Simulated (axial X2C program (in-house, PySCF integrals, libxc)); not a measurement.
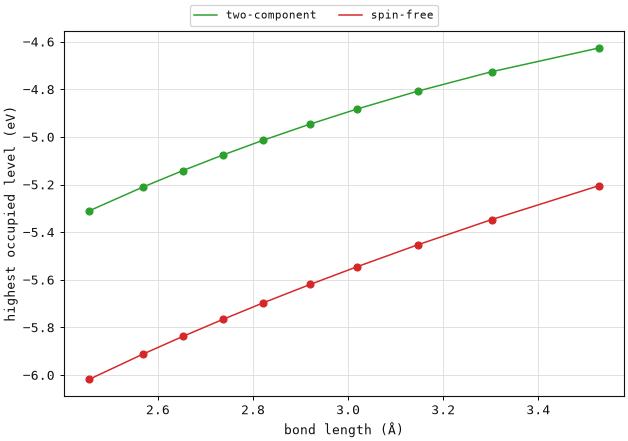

Highest occupied level of AtNa without and with spin-orbit coupling, each for the lowest determinant of its search. Two-component run: Diatomic molecule, all-electron two-component X2C with atomic mean field, collinear spin, one determinant with the occupation by ω held, closed shells restricted. Computed with an in-house axial X2C program; basis dyall-cv3z; with the Gaunt term; method PBE0; Ω = 0. The other run uses one-electron spin-free X2C with complex orbitals, without the two-electron relativistic terms, so the difference isn't spin-orbit coupling alone; closed shells. Straight lines join the computed points.

### How far apart are the curves?

By 0.58 to 0.71 eV over the whole range, with spin-free below.

### Give the values at the computed points.

In eV:
| bond length (Å) | two-component | spin-free |
| --- | --- | --- |
| 2.46 | −5.31 | −6.02 |
| 2.57 | −5.21 | −5.91 |
| 2.65 | −5.14 | −5.84 |
| 2.74 | −5.08 | −5.77 |
| 2.82 | −5.01 | −5.70 |
| 2.92 | −4.95 | −5.62 |
| 3.02 | −4.88 | −5.54 |
| 3.15 | −4.81 | −5.45 |
| 3.30 | −4.73 | −5.35 |
| 3.53 | −4.63 | −5.20 |

Limits of at least one run: functional without a current term on a determinant with orbital currents, of the molecule or an atom.

Timing: of two timed runs behind this (inputs of 2 atoms), the shorter needed 5.5 s of wall time and the longer 8 s, on one thread of Arm Neoverse V1. The hosts were shared with other jobs, which can slow a run.
